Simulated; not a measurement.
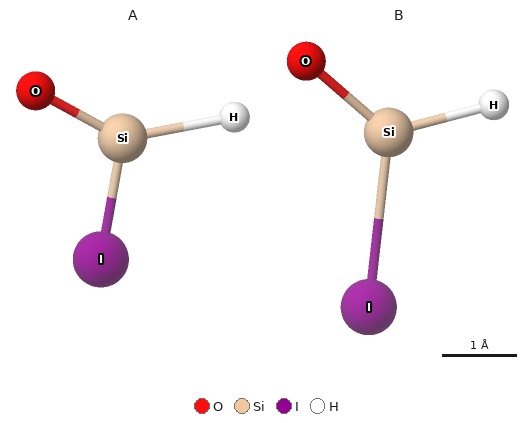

Two geometries of SiHOI, drawn at one scale. One is the start of a relaxation, the other its converged end. A ball-and-stick model, seen at a tilt.

Computed with RKS PBE-D4/def2-SVP. (force threshold 0.03 eV/Å; at most 250 steps)

> Which geometry has the lower energy?

Structure B is the relaxed one. The I atom moves most after the best rigid fit: 0.67 Å. By element the largest moves are I 0.67 Å, O 0.41 Å, H 0.20 Å, Si 0.08 Å. Near-neighbour distances that change, for instance: I–O 2.551 → 3.566 Å, I–Si 1.698 → 2.432 Å, O–Si 1.405 → 1.549 Å, H–Si 1.576 → 1.501 Å. Bond angles that change, for instance: O–Si–H 141.3° → 125.5°, O–Si–I 110.2° → 125.7°. After 7 geometry steps the energy has fallen by 262.7 kcal/mol. The largest force component goes from 39 to 0.02 eV/Å.

Time and hardware: the run behind this (4 atoms in its input) took 8.5 s of wall time on 2 threads of Arm Neoverse V2. The host was shared, so the time is rough. The program was a development build.
